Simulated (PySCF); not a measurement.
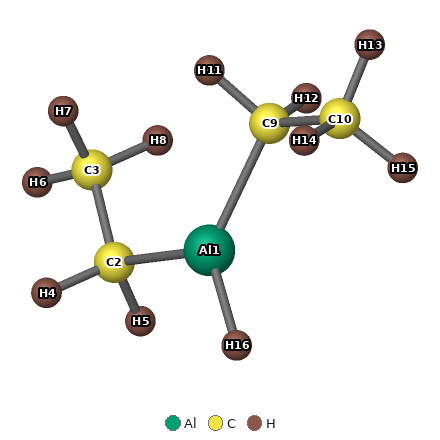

C₄H₁₁Al, SMILES [H][Al]([CH2]C)[CH2]C, singlet. Vertical core-electron binding energies by ΔSCF (SCAN, pcX-2 on the ionised atom (unc-x2c-TZVPall on a metal), pcseg-1 elsewhere, spin-free X2C; PySCF 2.14.0, at a PBE0-D3(BJ)/def2-SVP geometry (no frequency check)), gas phase, against the vacuum level. One atom of each kind was ionised; within a panel, areas follow the number of like atoms and 2j + 1 (2p levels are split by first-order spin-orbit coupling, an approximation), Gaussians of 0.6 eV full width. Only the regions named are shown.

**Predict the Al 2p photoelectron lines.**

```csv
level,atoms,binding energy (eV)
Al 2p1/2,Al1,80.2
Al 2p3/2,Al1,79.6
```

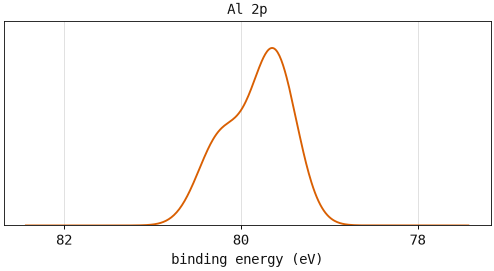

Note: one conformer of a flexible molecule.

The PySCF run behind this (16 atoms in its input) needed 66 s (wall time) on one thread of Intel Xeon at 2.5 GHz, with a peak memory of 0.52 GiB. The host was shared, so the time is rough.
